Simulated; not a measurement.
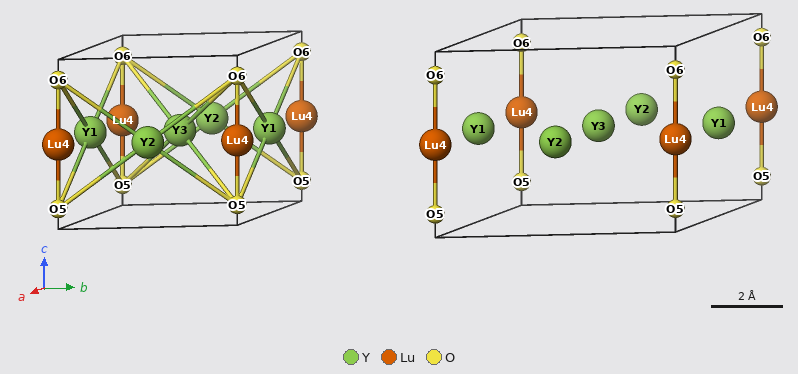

Two geometries of solid Y3LuO2 (a generated structure, set up in P6/mmm) (coarse preliminary run), drawn at one scale. One is the start of a relaxation, the other its converged end. A ball-and-stick model of the cell of the calculation, seen slightly off an axis.

Method: DFT PBE, scalar-relativistic, plane waves, PAW. Set-up: plane-wave cutoff 420 eV; k-point mesh 6 × 6 × 4; occupations gaussian; smearing width 0.1 eV; no spin polarisation; cell and atoms relaxed; force threshold 0.04 eV/Å; at most 70 steps.

> Which one is relaxed?

The right one is the relaxed one. The energy falls by 1999 meV per atom in 10 accepted moves (13 points after the start). The largest force component goes from 4.2 to 0.0044 eV/Å. The pressure goes from 55.98 to 0.13 GPa. The SCF was repeated 3 times at an unchanged geometry on a basis and grid sized afresh for the cell, which shifted the energy by 204 meV per atom at most. The largest moves relative to the cell, 0.029 Å, are those of O5 and O6. O5 goes along +c. Y and Lu stay in place. The volume changes by +96.9 %, with a = b 5.154 → 6.913 Å (+34.1 %), c 4.874 → 5.334 Å (+9.4 %). Some distances before and after: Y1–Y2 2.577 → 3.456 Å, Y1–Lu4 2.577 → 3.456 Å, Y1–O5 3.171 → 3.990 Å, O5–O6 1.177 → 1.345 Å. The space group stays P6/mmm (No. 191). Cost: 82 s on 1 thread of Intel(R) Xeon(R) Gold 6455B (Sapphire Rapids), with other jobs on the host, peak memory 0.58 GiB.

Limits of the set-up: without a dispersion correction the spacing of layers or molecules that only dispersion holds together is unreliable.
